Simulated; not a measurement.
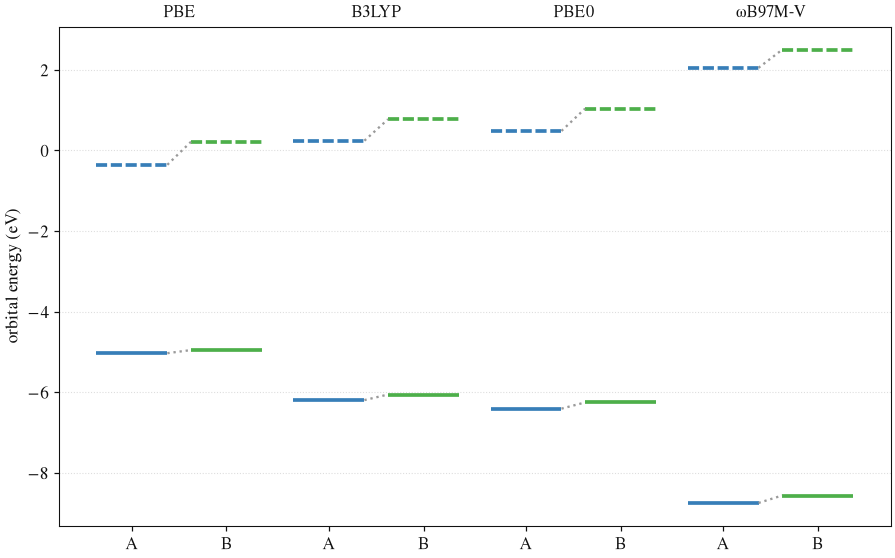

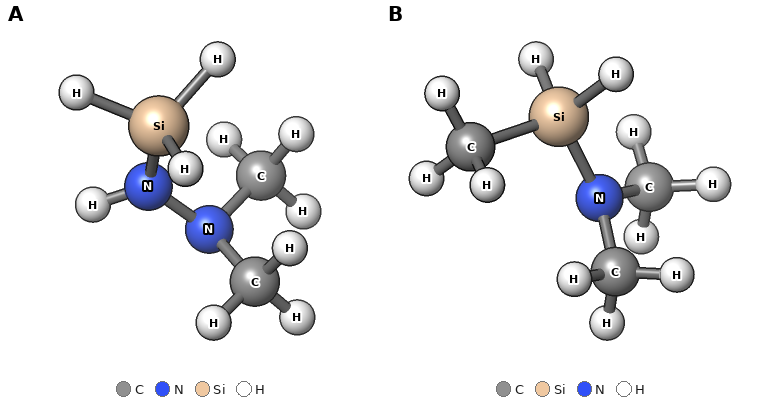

One change: A, C₂H₁₀N₂Si (SMILES CN(C)N[SiH3]), becomes B, C₃H₁₁NSi (SMILES C[SiH2]N(C)C). SiNH₄ (bound through N) on N is replaced by CH₅Si (bound through Si). HOMO (solid) and LUMO (dashed) computed in def2-TZVPP at PBE0-D4/def2-TZVP geometries, both minima by their frequencies, gas phase. Empty levels above zero depend strongly on the basis.

What does the change do to HOMO and LUMO?

PBE: the HOMO rises by 0.08 eV, the LUMO rises by 0.57 eV, and the separation goes from 4.68 to 5.17 eV. B3LYP: the HOMO rises by 0.14 eV, the LUMO rises by 0.53 eV, and the separation goes from 6.44 to 6.83 eV. PBE0: the HOMO rises by 0.15 eV, the LUMO rises by 0.55 eV, and the separation goes from 6.89 to 7.29 eV. ωB97M-V: the HOMO rises by 0.18 eV, the LUMO rises by 0.45 eV, and the separation goes from 10.80 to 11.06 eV.

Do the functionals agree on the effect?

They agree on the direction for both levels; the HOMO shift lies between 0.08 and 0.18 eV and the LUMO shift between 0.45 and 0.57 eV, while the separations themselves differ by up to 6.1 eV between functionals.

Note: one conformer of each flexible molecule.
